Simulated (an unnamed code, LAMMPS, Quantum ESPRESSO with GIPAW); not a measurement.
# NMR parameters of a model of amorphous boron-doped silica, Si13B2O29, part 2 of 3

LAMMPS, the unnamed code and Quantum ESPRESSO with GIPAW; PBE.

So far: Making the glass; Relaxation by DFT.

## (2) Relaxation by DFT (continued)

Level of this step: DFT, PBE, plane waves, PAW, scalar-relativistic, relaxation; PAW set soft_1 (unnamed code).

Step by step:

```csv
step,energy less that of the first step (eV),largest force component (eV/Å),pressure (GPa),volume (Å³)
1,0.0000,1.3304,-1.87,663.51
2,-0.9361,1.0133,-1.12,663.47
3,-1.4809,0.4823,0.03,656.45
4,-1.7255,0.2207,0.07,650.26
5,-1.7737,0.1496,0.03,651.30
6,-1.7800,0.1430,-0.32,651.42
7,-1.7882,0.0530,0.00,651.43
8,-1.7892,0.0218,0.00,651.40
9,-1.7898,0.0424,-0.04,651.35
10,-1.7899,0.0598,0.01,651.33
11,-1.7903,0.0083,0.00,651.37
12*,-1.8161,0.0081,0.05,651.37
```

Relaxation steps marked * repeat the geometry before them on a plane-wave basis chosen anew for their cell, so energy and pressure can jump there.

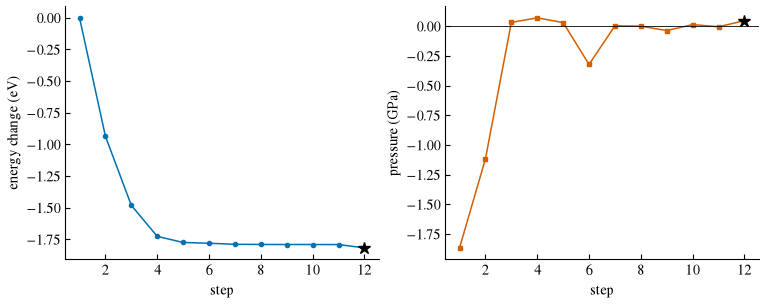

Energy and pressure along the relaxation. Stars mark steps on a basis chosen anew.

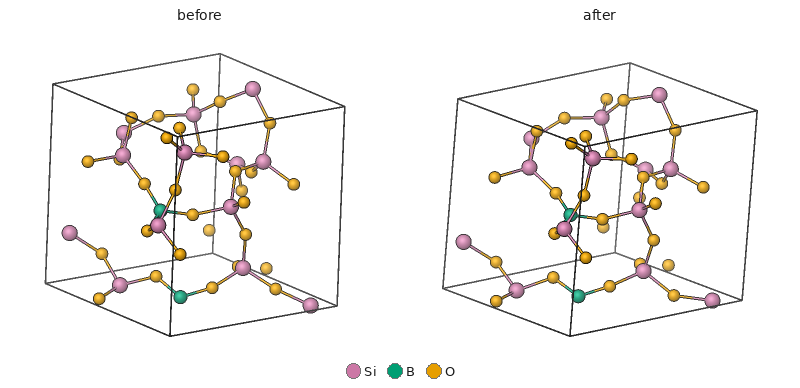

The structure before and after the relaxation, drawn at the same scale. Bonds to atoms that aren't drawn are left out.

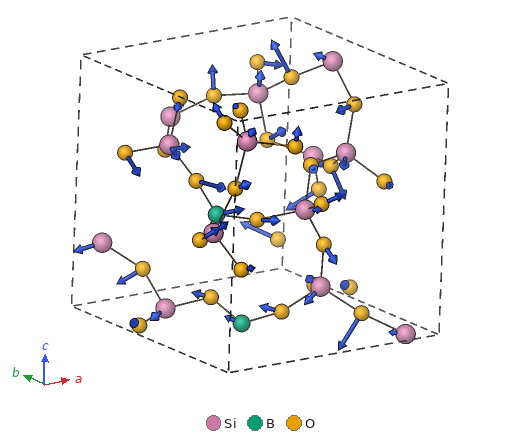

Displacements in the relaxation, exaggerated, measured against the changing cell; the longest in the cell stands for 0.46 Å. Bonds to atoms that aren't drawn are left out. Some periodic images of atoms are drawn too.

```csv
cell as run,before,after,change
a (Å),8.722,8.922,+2.3 %
b (Å),8.722,8.797,+0.9 %
c (Å),8.722,8.325,-4.5 %
α (°),90.00,93.09,+3.4 %
β (°),90.00,86.84,-3.5 %
γ (°),90.00,90.97,+1.1 %
volume (Å³/atom),15.08,14.80,-1.8 %
```

The atoms that moved most (Å, as changes of fractional coordinates times the final cell):

```csv
atom,dx,dy,dz,length
O39,0.429,0.054,-0.166,0.463
O23,-0.196,0.108,0.403,0.460
O40,-0.262,0.024,-0.364,0.449
O16,-0.297,0.255,0.161,0.423
O38,-0.341,0.091,-0.193,0.402
O32,0.152,-0.060,-0.361,0.396
O18,-0.001,-0.298,0.188,0.352
O34,0.188,-0.005,-0.271,0.330
```

## (3) Electric field gradients

Quadrupolar couplings follow from the ground-state density, with its shape near the nuclei restored by PAW, so they come from a single point.

This step: DFT, PBE, plane waves, PAW, scalar-relativistic, field gradients; PAW set soft_1, on the relaxed atoms.

File input.yaml:

```yaml
crystal:
  lattice:
    - [8.91819157, -0.07203449, 0.23670287]
    - [-0.07203449, 8.79322868, -0.22932837]
    - [0.23670287, -0.22932837, 8.31887571]
  atoms:
    - { symbol: Si, position: [0.86422299, 0.05118521, 0.01163259] }
    - { symbol: Si, position: [0.81898797, 0.52236505, 0.98529512] }
[... 36 atom lines left out ...]
    - { symbol: O, position: [0.2596514, 0.52942981, 0.57200116] }
    - { symbol: O, position: [0.71712514, 0.15807375, 0.03949657] }
    - { symbol: O, position: [0.02521879, 0.13818257, 0.97746063] }
    - { symbol: O, position: [0.25036854, 0.32432885, 0.92513255] }
    - { symbol: O, position: [0.61918246, 0.21966455, 0.3343542] }
    - { symbol: O, position: [0.22350244, 0.66584244, 0.87117809] }
  symmetry: { detect: false }
kpoints:
  mp_grid: { grid: [2, 2, 2] }
scf:
  occupations: { method: fixed }
hamiltonian:
  xc: pbe
  pseudopotentials: { kind: paw, frozen_core: stored, paw: { folder: soft_1 } }
output:
  forces: true
  stress: true
  efg: { quadrupole_moments_barn: { B: 0.04059, O: -0.02558 } }
  write_density: true
  write_potential: true
  elf: true
  volumetric_format: npy
```

Started as:

```
$ dft run input.yaml --threads 4 --pin off --max-ram 16384MiB --backend cpu --events-out ev --progress --plain --runs-dir out
```

Numbers of over 12 decimals in the logs are rounded to 6 here.

What it wrote:

```text
[... set-up, SCF cycles and energies left out ...]
--- PAW observables at the nuclei: V_zz in 10²¹ V/m², potentials from the cell's mean, atoms counted from 1 ---
  atom   1  Si V_zz =    +0.920737   η = 0.7326   by run symmetry: not_imposed
            electrostatic potential = -1352.734404 V   contact ρ = none
  atom   2  Si V_zz =    +1.034070   η = 0.5462   by run symmetry: not_imposed
            electrostatic potential = -1352.413822 V   contact ρ = none
  atom   3  Si V_zz =    -1.313723   η = 0.8207   by run symmetry: not_imposed
            electrostatic potential = -1352.417721 V   contact ρ = none
  atom   4  Si V_zz =    -1.476646   η = 0.8596   by run symmetry: not_imposed
            electrostatic potential = -1352.967521 V   contact ρ = none
  atom   5  Si V_zz =    +1.116219   η = 0.3360   by run symmetry: not_imposed
            electrostatic potential = -1352.578567 V   contact ρ = none
  atom   6  Si V_zz =    +0.953703   η = 0.6987   by run symmetry: not_imposed
            electrostatic potential = -1352.928459 V   contact ρ = none
  atom   7  Si V_zz =    -1.311612   η = 0.7574   by run symmetry: not_imposed
            electrostatic potential = -1352.643137 V   contact ρ = none
  atom   8  Si V_zz =    +2.142852   η = 0.2650   by run symmetry: not_imposed
            electrostatic potential = -1352.333441 V   contact ρ = none
  atom   9  Si V_zz =    +1.572792   η = 0.4283   by run symmetry: not_imposed
            electrostatic potential = -1352.569221 V   contact ρ = none
  atom  10  Si V_zz =    +1.292681   η = 0.8949   by run symmetry: not_imposed
            electrostatic potential = -1352.478811 V   contact ρ = none
  atom  11  Si V_zz =    +0.524665   η = 0.9979   by run symmetry: not_imposed
            electrostatic potential = -1352.561876 V   contact ρ = none
  atom  12  Si V_zz =    +1.997690   η = 0.3662   by run symmetry: not_imposed
            electrostatic potential = -1352.639766 V   contact ρ = none
  atom  13  Si V_zz =    -0.777352   η = 0.8746   by run symmetry: not_imposed
            electrostatic potential = -1352.772463 V   contact ρ = none
  atom  14  B  V_zz =    +2.400370   η = 0.1190   by run symmetry: not_imposed   C_q = +2.3559 MHz
            electrostatic potential = -317.735887 V   contact ρ = none
  atom  15  B  V_zz =    +2.517276   η = 0.0827   by run symmetry: not_imposed   C_q = +2.4706 MHz
            electrostatic potential = -318.025868 V   contact ρ = none
  atom  16  O  V_zz =    +9.608231   η = 0.1964   by run symmetry: not_imposed   C_q = -5.9429 MHz
            electrostatic potential = -617.416512 V   contact ρ = none
  atom  17  O  V_zz =    +9.616852   η = 0.8198   by run symmetry: not_imposed   C_q = -5.9482 MHz
            electrostatic potential = -617.500644 V   contact ρ = none
  atom  18  O  V_zz =    +8.136437   η = 0.5134   by run symmetry: not_imposed   C_q = -5.0326 MHz
            electrostatic potential = -617.549460 V   contact ρ = none
  atom  19  O  V_zz =   +11.457006   η = 0.1989   by run symmetry: not_imposed   C_q = -7.0864 MHz
            electrostatic potential = -617.165174 V   contact ρ = none
  atom  20  O  V_zz =   +10.545073   η = 0.0637   by run symmetry: not_imposed   C_q = -6.5224 MHz
            electrostatic potential = -617.292085 V   contact ρ = none
  atom  21  O  V_zz =   +12.146181   η = 0.4090   by run symmetry: not_imposed   C_q = -7.5127 MHz
            electrostatic potential = -617.047898 V   contact ρ = none
  atom  22  O  V_zz =    +9.485221   η = 0.3001   by run symmetry: not_imposed   C_q = -5.8668 MHz
            electrostatic potential = -617.492517 V   contact ρ = none
  atom  23  O  V_zz =   +10.397039   η = 0.1608   by run symmetry: not_imposed   C_q = -6.4308 MHz
            electrostatic potential = -617.261005 V   contact ρ = none
  atom  24  O  V_zz =    +8.580205   η = 0.5214   by run symmetry: not_imposed   C_q = -5.3070 MHz
            electrostatic potential = -617.402245 V   contact ρ = none
  atom  25  O  V_zz =   +10.041139   η = 0.1524   by run symmetry: not_imposed   C_q = -6.2107 MHz
[...]
atom  26  O  V_zz =    +9.645082   η = 0.2233   by run symmetry: not_imposed   C_q = -5.9657 MHz
[...]
atom  27  O  V_zz =    +8.884801   η = 0.4239   by run symmetry: not_imposed   C_q = -5.4954 MHz
[...]
atom  28  O  V_zz =   +10.757133   η = 0.4903   by run symmetry: not_imposed   C_q = -6.6535 MHz
[...]
atom  29  O  V_zz =   +10.417350   η = 0.1632   by run symmetry: not_imposed   C_q = -6.4434 MHz
[...]
atom  30  O  V_zz =   +11.212601   η = 0.0689   by run symmetry: not_imposed   C_q = -6.9352 MHz
[...]
atom  31  O  V_zz =   +10.226632   η = 0.3230   by run symmetry: not_imposed   C_q = -6.3254 MHz
[...]
atom  32  O  V_zz =    +9.527819   η = 0.3428   by run symmetry: not_imposed   C_q = -5.8932 MHz
[...]
atom  33  O  V_zz =    +9.025917   η = 0.4057   by run symmetry: not_imposed   C_q = -5.5827 MHz
[...]
atom  34  O  V_zz =    +9.772445   η = 0.1200   by run symmetry: not_imposed   C_q = -6.0445 MHz
[...]
atom  35  O  V_zz =   +11.234797   η = 0.1113   by run symmetry: not_imposed   C_q = -6.9490 MHz
[...]
atom  36  O  V_zz =   +10.009752   η = 0.2697   by run symmetry: not_imposed   C_q = -6.1912 MHz
[...]
atom  37  O  V_zz =   +10.454290   η = 0.1372   by run symmetry: not_imposed   C_q = -6.4662 MHz
            electrostatic potential = -617.196261 V   contact ρ = none
  atom  38  O  V_zz =    +9.769744   η = 0.2282   by run symmetry: not_imposed   C_q = -6.0428 MHz
            electrostatic potential = -617.372222 V   contact ρ = none
  atom  39  O  V_zz =   +11.307606   η = 0.4988   by run symmetry: not_imposed   C_q = -6.9940 MHz
            electrostatic potential = -617.179029 V   contact ρ = none
  atom  40  O  V_zz =   +10.647073   η = 0.2072   by run symmetry: not_imposed   C_q = -6.5854 MHz
            electrostatic potential = -617.333970 V   contact ρ = none
  atom  41  O  V_zz =   +10.585792   η = 0.0811   by run symmetry: not_imposed   C_q = -6.5475 MHz
            electrostatic potential = -617.153930 V   contact ρ = none
  atom  42  O  V_zz =   +10.612187   η = 0.6624   by run symmetry: not_imposed   C_q = -6.5639 MHz
            electrostatic potential = -617.238228 V   contact ρ = none
  atom  43  O  V_zz =   +10.856537   η = 0.0460   by run symmetry: not_imposed   C_q = -6.7150 MHz
            electrostatic potential = -617.245110 V   contact ρ = none
  atom  44  O  V_zz =   +10.546357   η = 0.0553   by run symmetry: not_imposed   C_q = -6.5232 MHz
            electrostatic potential = -617.356579 V   contact ρ = none
--- Band table (eV; the first three rows and the last of 8) ---
[...]
```

The job ended after 26 s (4 threads of Intel Xeon Platinum 8259CL at 2.50GHz (Skylake/Cascade Lake), shared host; peak memory 2.4 GiB).

The largest coupling is 7.5 MHz, on O21 (bridging B-O-Si).

## (4) The SCF step for GIPAW

The magnetic response is built on the occupied wave functions of its own program, converged tightly since errors pass straight into the currents. One k-point at (¼, ¼, ¼) stands for the zone, which converges faster than Γ at the same cost.

A patched development version of Quantum ESPRESSO. The PAW files were made with ld1.x from the pslibrary 1.0.0 recipes, with GIPAW reconstruction switched on.

File scf.in:

```
&control
  calculation = 'scf'
  prefix = 'x'
  outdir = './tmp/'
  pseudo_dir = './'
/
&system
  ibrav = 0
  nat = 44
  ntyp = 3
  ecutwfc = 50
  ecutrho = 330
  nbnd = 116
  nosym = .true.
/
&electrons
  conv_thr = 1.0d-09
  mixing_beta = 0.7
  electron_maxstep = 100
/
ATOMIC_SPECIES
  Si 28.085 Si.pbe-n-kjpaw_psl.1.0.0-gipaw.UPF
  B 10.810 B.pbe-n-kjpaw_psl.1.0.0-gipaw.UPF
  O 15.999 O.pbe-n-kjpaw_psl.1.0.0-gipaw.UPF
CELL_PARAMETERS angstrom
  8.91819157 -0.07203449 0.23670287
  -0.07203449 8.79322868 -0.22932837
  0.23670287 -0.22932837 8.31887571
ATOMIC_POSITIONS crystal
  Si 0.86422299 0.05118521 0.01163259
  Si 0.81898797 0.52236505 0.98529512
  Si 0.15542504 0.63603064 0.05214827
  Si 0.88923728 0.67393149 0.54033358
  Si 0.04895008 0.17125007 0.51346855
  Si 0.70804257 0.80710924 0.81579932
  Si 0.20708599 0.68016387 0.67937500
  Si 0.62496821 0.28566412 0.15377030
  Si 0.52479059 0.22457567 0.50931230
  Si 0.00899053 0.88077247 0.27403177
  Si 0.41396637 0.94920218 0.72508768
  Si 0.17758509 0.16167748 0.86394725
  Si 0.79611558 0.36094821 0.63995799
  B 0.33001162 0.38639182 0.05136525
  B 0.24756628 0.38982215 0.49448684
  O 0.88271746 0.95303525 0.16871530
  O 0.11538890 0.32873393 0.43688529
  O 0.74043480 0.75126269 0.62846275
  O 0.49066886 0.06169231 0.59116850
  O 0.13886775 0.15756843 0.67621957
  O 0.45554059 0.31558016 0.09799455
  O 0.30503641 0.03198972 0.86813843
  O 0.72516007 0.67008426 0.93815818
  O 0.61558106 0.33282291 0.63819471
  O 0.53885532 0.87123103 0.82886668
  O 0.31641595 0.82063169 0.62440806
  O 0.83224997 0.93926261 0.85597754
  O 0.36955958 0.30043621 0.47143918
  O 0.14546324 0.79706837 0.16299728
  O 0.07108306 0.01803010 0.39571553
  O 0.72326897 0.44314766 0.13249977
  O 0.85227015 0.49302671 0.51967443
  O 0.87320120 0.20109640 0.56977100
  O 0.03118001 0.71134086 0.65226057
  O -0.01452894 0.56512806 0.04560439
  O 0.27660121 0.52094352 0.12657555
  O 0.84054091 0.40683464 0.82407175
  O 0.92220351 0.74535285 0.36797701
  O 0.25965140 0.52942981 0.57200116
  O 0.71712514 0.15807375 0.03949657
  O 0.02521879 0.13818257 0.97746063
  O 0.25036854 0.32432885 0.92513255
  O 0.61918246 0.21966455 0.33435420
  O 0.22350244 0.66584244 0.87117809
K_POINTS crystal
  1
  0.25 0.25 0.25 1
```

Started as:

```
$ mpirun -np 4 pw.x -in scf.in > scf.out
```

What it wrote:

```text
bravais-lattice index     =            0
     lattice parameter (alat)  =      16.8594  a.u.
     unit-cell volume          =    4395.6403 (a.u.)^3
     number of atoms/cell      =           44
     number of atomic types    =            3
     number of electrons       =       232.00
     number of Kohn-Sham states=          116
     kinetic-energy cutoff     =      50.0000  Ry
     charge density cutoff     =     330.0000  Ry
     scf convergence threshold =      1.0E-09
     mixing beta               =       0.7000
     number of iterations used =            8  plain     mixing
     Exchange-correlation= SLA-PW-PBX-PBC
                           (   1   4   3   4   0   0   0)
[...]
Si                4.00    28.08500     Si( 1.00)
     B                 3.00    10.81000     B ( 1.00)
     O                 6.00    15.99900     O ( 1.00)

     No symmetry found
[...]
number of k points=     1
[...]
Dense  grid:   444999 G-vectors     FFT dimensions: ( 100, 100,  96)

     Smooth grid:   209983 G-vectors     FFT dimensions: (  75,  75,  72)

     Check: negative core charge=   -0.000003

     Initial potential from superposition of free atoms

     starting charge     231.9921, renormalised to     232.0000
     Starting wfcs are  176 randomized atomic wfcs

     Self-consistent Calculation

     iteration #  1     ecut=    50.00 Ry     beta= 0.70
     Davidson diagonalization with overlap
     ethr =  1.00E-02,  avg # of iterations =  2.0

     negative rho (up, down):  2.673E-05 0.000E+00

     total energy              =   -1833.53360253 Ry
     estimated scf accuracy    <      13.81238207 Ry

     iteration #  2     ecut=    50.00 Ry     beta= 0.70
     Davidson diagonalization with overlap
     ethr =  5.95E-03,  avg # of iterations =  8.0

     negative rho (up, down):  1.856E-04 0.000E+00

     total energy              =   -1842.13238835 Ry
     estimated scf accuracy    <       4.83216645 Ry

     iteration #  3     ecut=    50.00 Ry     beta= 0.70
     Davidson diagonalization with overlap
     ethr =  2.08E-03,  avg # of iterations =  2.0

     negative rho (up, down):  1.787E-04 0.000E+00

     total energy              =   -1841.89385439 Ry
     estimated scf accuracy    <       1.46932493 Ry

     iteration #  4     ecut=    50.00 Ry     beta= 0.70
     Davidson diagonalization with overlap
     ethr =  6.33E-04,  avg # of iterations =  6.0

     negative rho (up, down):  2.134E-04 0.000E+00

     total energy              =   -1842.99410723 Ry
     estimated scf accuracy    <       0.23412584 Ry

     iteration #  5     ecut=    50.00 Ry     beta= 0.70
     Davidson diagonalization with overlap
     ethr =  1.01E-04,  avg # of iterations =  6.0

     negative rho (up, down):  1.485E-04 0.000E+00

     total energy              =   -1843.12172313 Ry
     estimated scf accuracy    <       0.01518754 Ry

     iteration #  6     ecut=    50.00 Ry     beta= 0.70
     Davidson diagonalization with overlap
     ethr =  6.55E-06,  avg # of iterations =  9.0

     negative rho (up, down):  1.103E-04 0.000E+00

     total energy              =   -1843.14068818 Ry
     estimated scf accuracy    <       0.09256418 Ry

[...]
total energy              =   -1843.15435178 Ry
[...]
iteration # 24     ecut=    50.00 Ry     beta= 0.70
     Davidson diagonalization with overlap
     ethr =  2.22E-12,  avg # of iterations = 20.0

     negative rho (up, down):  9.278E-05 0.000E+00

     total energy              =   -1843.15435175 Ry
     estimated scf accuracy    <       0.00000025 Ry

     iteration # 25     ecut=    50.00 Ry     beta= 0.70
     Davidson diagonalization with overlap
     ethr =  2.22E-12,  avg # of iterations = 13.0

     negative rho (up, down):  9.276E-05 0.000E+00

     total energy              =   -1843.15435177 Ry
     estimated scf accuracy    <       0.00000002 Ry

     iteration # 26     ecut=    50.00 Ry     beta= 0.70
     Davidson diagonalization with overlap
     ethr =  2.22E-12,  avg # of iterations =  9.0

     negative rho (up, down):  9.278E-05 0.000E+00

     End of self-consistent calculation
     [one-electron energies left out]

!    total energy              =   -1843.15435178 Ry
     total all-electron energy =    -12009.689018 Ry
     estimated scf accuracy    <          3.9E-10 Ry

     The total energy is the sum of the following terms:
     one-electron contribution =    -796.35412695 Ry
     hartree contribution      =     515.13378531 Ry
     xc contribution           =    -307.56495841 Ry
     ewald contribution        =    -503.99331730 Ry
     one-center paw contrib.   =    -750.37573444 Ry

     convergence has been achieved in  26 iterations
[...]
JOB DONE.
```

[end of part 2 of 3]

[Banner, clock, file and message-heading lines were taken out of the pw.x and gipaw.x logs.]

[Logs are printed without paths, hosts, clocks, repeated set-up lines and the standing remarks that a program may print on its own settings, such as how far it seeks lower states.]

[Hosts, paths, dates, database ids (printed as entryN), source tags and the programs' standing remarks are cut or masked in the printed files.]

[Where a shifted k mesh is named, it is that of the shielding runs; field gradients and relaxations by the unnamed code can have run on the unshifted mesh.]

[This study's Quantum ESPRESSO runs used a patched development version (8.0dev).]
